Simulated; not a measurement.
# Cu on a two-dimensional sheet of WS₂ of the 1T type: a probe moved over the surface at fixed height, part 2 of 2

How does the energy of Cu on a two-dimensional sheet of WS₂ of the 1T type (3 atoms of substrate and one adsorbate in a 1 × 1 cell) change over two coordinates at once? A grid of runs gives the map.

DFT PBE+D3(BJ), scalar-relativistic, plane waves, PAW.

### Step 10. Changing settings: basis.precision f64, eigensolver.kind davidson, mixing.algorithm msr1, mixing.beta 0.3, ecutwfc left out

Contents of input.yaml:

```yaml
crystal:
  lattice:
    - [3.1686763787, 0.0, 0.0]
    - [-1.5843381894, 2.7441542403, 0.0]
    - [0.0, 0.0, 20.2857336998]
  atoms:
    - { symbol: W, position: [0.0, 0.0, 0.27570444] }
    - { symbol: S, position: [0.3333333333, 0.6666666667, 0.3542259701] }
    - { symbol: S, position: [0.6666666667, 0.3333333333, 0.1971829099] }
    - { symbol: Cu, position: [0.3333333333, 0.8333333333, 0.4774652888], spin: 1.0 }
basis:
  precision: f64
kpoints:
  mp_grid: { grid: [9, 9, 1] }
hamiltonian:
  xc: pbe
  pseudopotentials: { kind: paw, paw: { folder: soft_1 } }
  dispersion: d3bj
scf:
  occupations: { method: gaussian, width: 0.1 }
  eigensolver: { kind: davidson }
  mixing: { algorithm: msr1, beta: 0.3 }
output:
  forces: true
  eigenvalues: true
magnetization:
  spin_polarized: true
efield:
  axis: 3
  dipole_correction: true
  ramp_width: 0.04
```

Run with:

```bash
dft run input.yaml --threads 1 --pin off --max-ram 3072MiB --backend cpu --events-out ev --progress --plain --runs-dir out
```

The log of the run, shortened:

```text
Warning: RAYON_NUM_THREADS=1 ignored (pool sized by the plan → 1); use --threads N
[...]
Pseudopotentials: kind: paw
Pseudopotential: W, paw, valence charge 14, recommended cutoff 420 eV (normal), <dir>
Pseudopotential: S, paw, valence charge 6, recommended cutoff 420 eV (normal), <dir>
Pseudopotential: Cu, paw, valence charge 19, recommended cutoff 420 eV (normal), <dir>
Functional definition: PBE
[...]
Crystal: 4 atoms, lattice volume = 176.391 Å³
Basis set: ecut = 420 eV, 3427 PW (Γ), exchange–correlation on 48×48×288 points (8 copies of the dense FFT grid, shifted against one another)
Bands: 28, of which v1, the nominal top of the filled ones, is band 23 counted from 1 (22 counted from 0)
Symmetry: 1 space group operations
k-points: 41 of 81 (time reversal used)
[...]
Starting moments: Σ|m| = 1 μB on 1 of 4 sites
[...]
WARN: the starting moments were not kept: the SCF closed with an absolute magnetisation of 9.1e-6 μB, where they sum to 1 μB in size (1 site). That is at most 0.1 of that sum. Measured as dr2_m measures the in/out step, that magnetisation stands 6.0e-12 eV from none, at or under the [...]
SCF converged after 19 iterations
Magnetization: -0.0000 μB (22.5000 up, 22.5000 down)
Absolute magnetization: 0.0000 μB (∫|ρ↑−ρ↓|, with the PAW one-centre terms)
Spin contamination: 0.0000 ħ² per cell (⟨S²⟩ above its minimum at these occupations)
Per-site moments (μB) at R_I (Å): [(-2.6310260489453865e-6, 1.0006047338314177), (9.374383501190395e-7, 1.0006047338314177), (1.086534612668351e-6, 1.000604733831418), (2.783652516097738e-7, 1.0540083780003824)]
Free energy (F): -18816.619670 eV
[...]
E sigma→0 (E₀):  -18816.617622 eV
Entropy (-TS):   -0.004097 eV (-1.024 meV/atom)
Fermi energy:    1.602012 eV
Dipole field:    D = 0.008835 V/Å  (p = 0.008612 e·Å, saw-weighted, corrected)
Work function:   Φ+ = 4.8647 eV   Φ− = 5.0440 eV
Levels:          The Fermi level and band energies are counted from a zero that moves with the ramp; work functions are not
[...]
--- Forces (eV/Å), atoms counted from 1 ---
  atom   1  W      0.01322391    -0.05839672     0.02734700
  atom   2  S     -0.07825035     0.16096587     0.56838353
  atom   3  S     -0.01332523     0.02747462    -0.03672004
  atom   4  Cu     0.07835162    -0.13004354    -0.55901220
[...]
--- Band table (eV; the first three rows and the last of 82) ---
[... band rows left out ...]
[...]
```

It took 77 s on 1 thread of Arm Neoverse V2, shared host; peak memory 0.52 GiB.

| run | ending | energy change | gap (eV) | force (eV/Å) | cycles | time |
| --- | --- | --- | --- | --- | --- | --- |
| step 9 | converged | 0 | 0.00 | 0.60 | 17 | 72 s |
| variant | converged | 0.0 meV/atom | 0.00 | 0.60 | 19 | 77 s |

With the changed arithmetic precision, solver and mixing the energy agrees within 0.5 meV/atom.

### Step 11. Point (0/6, 3/6) of the map's two axes

Contents of input.yaml:

```yaml
crystal:
  lattice:
    - [3.1686763787, 0.0, 0.0]
    - [-1.5843381894, 2.7441542403, 0.0]
    - [0.0, 0.0, 20.2857336998]
  atoms:
    - { symbol: W, position: [0.0, 0.0, 0.27570444] }
    - { symbol: S, position: [0.3333333333, 0.6666666667, 0.3542259701] }
    - { symbol: S, position: [0.6666666667, 0.3333333333, 0.1971829099] }
    - { symbol: Cu, position: [0.3333333333, 1.1666666667, 0.4774652888], spin: 1.0 }
basis:
  ecutwfc: 420
kpoints:
  mp_grid: { grid: [9, 9, 1] }
hamiltonian:
  xc: pbe
  pseudopotentials: { kind: paw, paw: { folder: soft_1 } }
  dispersion: d3bj
scf:
  occupations: { method: gaussian, width: 0.1 }
output:
  forces: true
  eigenvalues: true
  populations: true
magnetization:
  spin_polarized: true
efield:
  axis: 3
  dipole_correction: true
  ramp_width: 0.04
```

Run with:

```bash
dft run input.yaml --threads 1 --pin off --max-ram 3072MiB --backend cpu --events-out ev --progress --plain --runs-dir out
```

The log of the run, shortened:

```text
[...]
WARN: the starting moments were not kept: the SCF closed with an absolute magnetisation of 1.0e-5 μB, where they sum to 1 μB in size (1 site). That is at most 0.1 of that sum. Measured as dr2_m measures the in/out step, that magnetisation stands 1.3e-11 eV from none, at or under the [...]
SCF converged after 17 iterations
Magnetization: 0.0000 μB (22.5000 up, 22.5000 down)
Absolute magnetization: 0.0000 μB (∫|ρ↑−ρ↓|, with the PAW one-centre terms)
Spin contamination: 0.0000 ħ² per cell (⟨S²⟩ above its minimum at these occupations)
Per-site moments (μB) at R_I (Å): [(1.411170663918503e-6, 1.0006047338698452), (1.0099268960768505e-6, 1.0006047338698452), (9.85290977338157e-7, 1.0006047338698452), (1.477875042800248e-7, 1.2208973933305365)]
Free energy (F): -18816.479911 eV
[...]
E sigma→0 (E₀):  -18816.477857 eV
Entropy (-TS):   -0.004108 eV (-1.027 meV/atom)
Fermi energy:    1.597926 eV
Dipole field:    D = 0.009206 V/Å  (p = 0.008974 e·Å, saw-weighted, corrected)
Work function:   Φ+ = 4.8561 eV   Φ− = 5.0429 eV
Levels:          The Fermi level and band energies are counted from a zero that moves with the ramp; work functions are not
[...]
--- Forces (eV/Å), atoms counted from 1 ---
  atom   1  W     -0.06485912    -0.03744643    -0.10757688
  atom   2  S      0.04010034     0.02315194     0.42556746
  atom   3  S      0.00925157     0.00534140    -0.02390453
  atom   4  Cu     0.01550824     0.00895369    -0.29409015
[...]
--- Band table (eV; the first three rows and the last of 50) ---
  k-point 0 ↑: bands = ["-109.5796", "-73.1591", "-67.0214", "-67.0094", "-66.9304", "-37.3505", "-37.2866", "-37.2856", "-13.9336", "-12.4650", "-5.7796", "-2.7145", "-2.3869", "-2.3787", "-1.0009", "0.1019", "0.1113", "0.2351", "0.3817", "0.4494", "0.9529", "0.9609", "0.9974", "1.2171", [...]
--- Löwdin populations: 4 sites ---
  site symbol       q [e]    m [muB]
     0      W     13.5658     0.0000
     1      S      6.1795     0.0000
     2      S      6.1043     0.0000
     3     Cu     18.8556    -0.0000
  spilling = 0.006551 (of n_electrons = 45.000000)
```

It took 32 s on 1 thread of Arm Neoverse V2, shared host; peak memory 0.5 GiB.

Read from this run: work function 4.86 eV (top face), 5.04 eV (bottom face); dipole along +c 0.009 e·Å per cell.

### Step 12. The run at (2/6, 1/6) of the map's two axes

input.yaml: that of step 11 with these lines changed.

```diff
@@ -9,3 +9,3 @@
     - { symbol: S, position: [0.6666666667, 0.3333333333, 0.1971829099] }
-    - { symbol: Cu, position: [0.3333333333, 1.1666666667, 0.4774652888], spin: 1.0 }
+    - { symbol: Cu, position: [0.6666666667, 0.8333333333, 0.4774652888], spin: 1.0 }
 basis:
@@ -24,2 +24,6 @@
   populations: true
+  write_density: true
+  write_potential: true
+  elf: true
+  volumetric_format: npy
 magnetization:
```

Run with:

```bash
dft run input.yaml --threads 1 --pin off --max-ram 3072MiB --backend cpu --events-out ev --progress --plain --runs-dir out
```

The log of the run, shortened:

```text
[...]
WARN: the starting moments were not kept: the SCF closed with an absolute magnetisation of 6.6e-6 μB, where they sum to 1 μB in size (1 site). That is at most 0.1 of that sum. Measured as dr2_m measures the in/out step, that magnetisation stands 5.4e-12 eV from none, at or under the [...]
WARN: The input density's exchange-correlation potential varies sharply where the density is thin. Do not read a vacuum level from v_tot or v_xc, or from such a field of the output density. On a cell that repeats whose density bears no net charge and no dipole along the vacuum's axis use [...]
SCF converged after 18 iterations
Magnetization: 0.0000 μB (22.5000 up, 22.5000 down)
Absolute magnetization: 0.0000 μB (∫|ρ↑−ρ↓|, with the PAW one-centre terms)
Spin contamination: 0.0000 ħ² per cell (⟨S²⟩ above its minimum at these occupations)
Per-site moments (μB) at R_I (Å): [(-7.912582359562061e-7, 1.0006047338698452), (1.013349101871528e-6, 1.0006047338698452), (1.04327151668012e-6, 1.0006047338698452), (4.802663671801087e-7, 1.0981110403842795)]
Free energy (F): -18816.548328 eV
[...]
E sigma→0 (E₀):  -18816.546292 eV
Entropy (-TS):   -0.004073 eV (-1.018 meV/atom)
Fermi energy:    1.600694 eV
Dipole field:    D = 0.008783 V/Å  (p = 0.008562 e·Å, saw-weighted, corrected)
Work function:   Φ+ = 4.8636 eV   Φ− = 5.0418 eV
Levels:          The Fermi level and band energies are counted from a zero that moves with the ramp; work functions are not
[...]
--- Forces (eV/Å), atoms counted from 1 ---
  atom   1  W     -0.02522328    -0.01456267    -0.02753874
  atom   2  S      0.16748131     0.09669538     0.51435885
  atom   3  S      0.02717185     0.01568768    -0.03256570
  atom   4  Cu    -0.16943003    -0.09782047    -0.45425576
[...]
--- Band table (eV; the first three rows and the last of 50) ---
  k-point 0 ↑: bands = ["-109.6373", "-73.1657", "-67.0690", "-67.0644", "-66.9961", "-37.3575", "-37.2929", "-37.2926", "-13.9541", "-12.4839", "-5.8230", "-2.7412", "-2.3964", "-2.3920", "-1.0879", "0.0620", "0.0682", "0.1213", "0.3751", "0.3753", "0.9423", "0.9494", "1.0401", "1.2098", [...]
--- Löwdin populations: 4 sites ---
  site symbol       q [e]    m [muB]
     0      W     13.5684    -0.0000
     1      S      6.1763     0.0000
     2      S      6.1050     0.0000
     3     Cu     18.8493    -0.0000
  spilling = 0.006688 (of n_electrons = 45.000000)
```

Wall time 42 s (1 thread of Arm Neoverse V2, shared host); peak memory 0.5 GiB.

This gives work function 4.86 eV (top face), 5.04 eV (bottom face); dipole along +c 0.009 e·Å per cell.

Site by site:

```csv
atom,Löwdin electrons
W1,13.57
S2,6.18
S3,6.11
Cu4,18.85
```

The Löwdin counts miss 0.30 of the 45 electrons, which the atomic orbitals do not span, so they are no charges.

Axes a, b and c in the maps are those of this run's conventional cell (a, b, c = 5.488, 3.169, 20.286 Å).

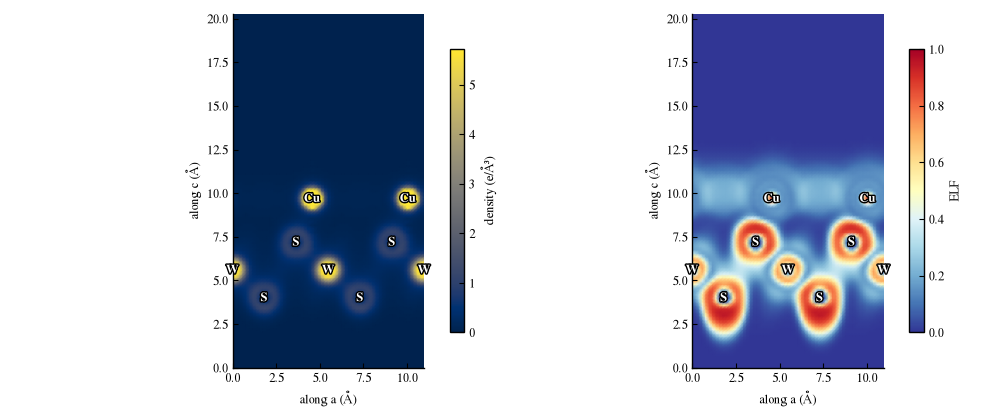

Density (left) and ELF (right) in a lattice plane of the grid's cell (edges 5.49 and 20.29 Å, at 0.000 of the third edge), which holds W and S and Cu. Only atoms in the plane are labelled; the density scale stops at 5.72 e/Å³. Both are smooth fields of the valence electrons: close to the nuclei they are not physical.

The highest ELF values outside the cores: 0.95 beside S, off the lines to its neighbours, 1.0 Å from S; 0.91 in the shell around S, 0.8 Å from S; 0.87 on the S–W line, 0.8 Å from S.

### Step 13. Grid point (1/6, 4/6) of the map's two axes

input.yaml: that of step 12 with these lines changed.

```diff
@@ -9,3 +9,3 @@
     - { symbol: S, position: [0.6666666667, 0.3333333333, 0.1971829099] }
-    - { symbol: Cu, position: [0.6666666667, 0.8333333333, 0.4774652888], spin: 1.0 }
+    - { symbol: Cu, position: [0.5, 1.3333333333, 0.4774652888], spin: 1.0 }
 basis:
@@ -24,6 +24,2 @@
   populations: true
-  write_density: true
-  write_potential: true
-  elf: true
-  volumetric_format: npy
 magnetization:
```

Run with:

```bash
dft run input.yaml --threads 1 --pin off --max-ram 3072MiB --backend cpu --events-out ev --progress --plain --runs-dir out
```

The log of the run, shortened:

```text
Warning: RAYON_NUM_THREADS=1 ignored (pool sized by the plan → 1); use --threads N
[...]
[... 5 set-up lines as earlier in the session ...]
[...]
Crystal: 4 atoms, lattice volume = 176.391 Å³
Basis set: ecut = 420 eV, 3427 PW (Γ), exchange–correlation on 48×48×288 points (8 copies of the dense FFT grid, shifted against one another)
Bands: 28, of which v1, the nominal top of the filled ones, is band 23 counted from 1 (22 counted from 0)
[... 1 set-up line as earlier in the session ...]
k-points: 41 of 81 (time reversal used)
[...]
Starting moments: Σ|m| = 1 μB on 1 of 4 sites
[...]
WARN: the starting moments were not kept: the SCF closed with an absolute magnetisation of 2.5e-6 μB, where they sum to 1 μB in size (1 site). That is at most 0.1 of that sum. Measured as dr2_m measures the in/out step, that magnetisation stands 4.7e-13 eV from none, at or under the [...]
Per-site moments (μB) at R_I (Å): [(6.44776627452372e-8, 1.0006047338314177), (3.164510000726915e-7, 1.0006047338314177), (3.607735513471413e-7, 1.000604733831418), (-3.225718267816379e-8, 1.1813874255086083)]
Free energy (F): -18816.486663 eV
[...]
E sigma→0 (E₀):  -18816.484602 eV
Entropy (-TS):   -0.004122 eV (-1.031 meV/atom)
Fermi energy:    1.598302 eV
Dipole field:    D = 0.009745 V/Å  (p = 0.009500 e·Å, saw-weighted, corrected)
Work function:   Φ+ = 4.8471 eV   Φ− = 5.0448 eV
Levels:          The Fermi level and band energies are counted from a zero that moves with the ramp; work functions are not
[...]
--- Forces (eV/Å), atoms counted from 1 ---
  atom   1  W     -0.07552503     0.00785024    -0.12844265
  atom   2  S      0.11973629    -0.04685924     0.44253647
  atom   3  S      0.02245700    -0.00831304    -0.01891219
  atom   4  Cu    -0.06666900     0.04732204    -0.29518288
[...]
--- Band table (eV; the first three rows and the last of 82) ---
[... band rows left out ...]
[...]
--- Löwdin populations: 4 sites ---
  site symbol       q [e]    m [muB]
     0      W     13.5649     0.0000
     1      S      6.1775     0.0000
     2      S      6.1042     0.0000
     3     Cu     18.8604    -0.0000
  spilling = 0.006512 (of n_electrons = 45.000000)
```

Run time: 57 s. Hardware: 1 thread of Arm Neoverse V2, shared host; peak memory 0.59 GiB.

From the log: work function 4.85 eV (top face), 5.04 eV (bottom face); dipole along +c 0.009 e·Å per cell.

### Step 14. The map

10 points were computed, 26 more follow by symmetry. Energies in meV, from the lowest computed point:

```csv
"position of Cu4 along the second surface vector, from above S2 ↓, position of Cu4 along the first surface vector, from above S2 →",0/6,1/6,2/6,3/6,4/6,5/6
5/6,43,109,176,176,109,43
4/6,135,176,195,176,135,114
3/6,183,176,176,183,190,190
2/6,135,109,135,190,216,190
1/6,43,43,114,190,190,114
0/6,0,43,135,183,135,43
```

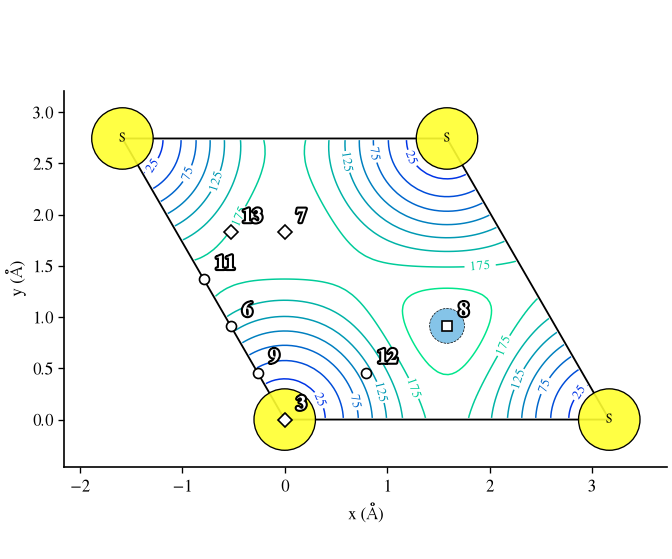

The map; numbers mark the steps of this session that print a point's run. In the figure: contour lines labelled in meV, labelled circles for the atoms of the top layer and small dashed ones for the second layer, the outline of one cell of the plane.

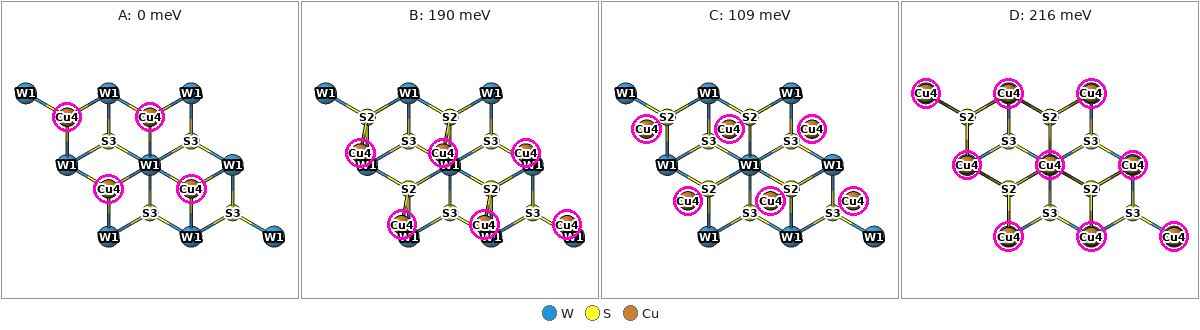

Structures on the grid, at one scale: A at (0/6, 0/6) of the map's two axes; B at (4/6, 3/6) of the map's two axes; C at (4/6, 5/6) of the map's two axes; D at (4/6, 2/6) of the map's two axes. Rings mark the moved atoms.

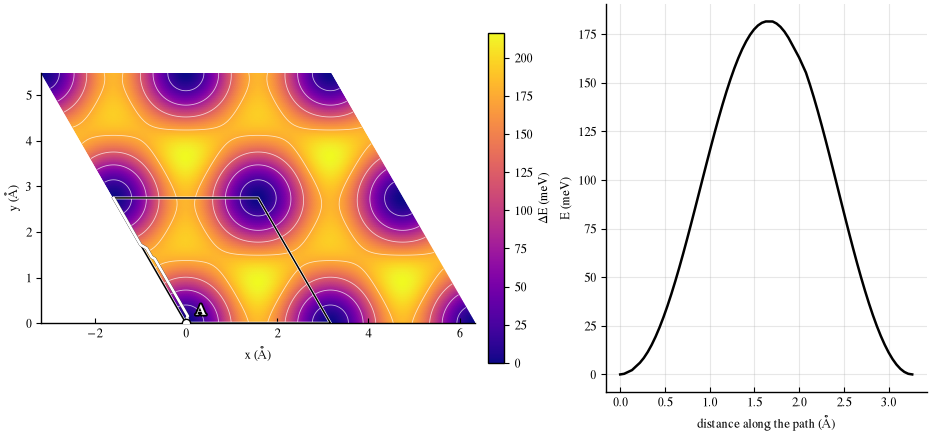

The easiest path on the interpolated surface, from A. Drawn: a smooth colour map, a line along the lowest path, the outline of one cell of the 2 × 2 shown, the energy along the path at the right.

### Step 15. Summary of results

The summary covers parts 1 to 2.

| quantity | value |
| --- | --- |
| lowest point | the top site over a surface S atom, (0/6, 0/6) of the map's two axes |
| highest computed point | (4/6, 2/6) of the map's two axes, 216 meV above the lowest |
| time for all points | 6.8 min on 1 thread, shared host |
| step 4, run with max_iter [1, 2] (against step 3) | refused |
| step 10, run with basis.precision f64, eigensolver.kind davidson, mixing.algorithm msr1, mixing.beta 0.3, ecutwfc left out (against step 9) | 0.0 meV/atom |

What this shows: The lowest computed point is at the top site over a surface S atom, (0/6, 0/6) of the map's two axes. The grid shows no other well, apart from its symmetry copies. The highest computed point, a threefold hollow over a second-layer W atom, (4/6, 2/6) of the map's two axes, lies 216 meV above the lowest. On the interpolated surface the easiest way out of the lowest well to its copy in the next cell or period passes a barrier of about 180 meV. The host is rigid and the atom is kept to this plane, so wells and barriers of the map are not those of diffusion. Spin-orbit coupling is left out for W.
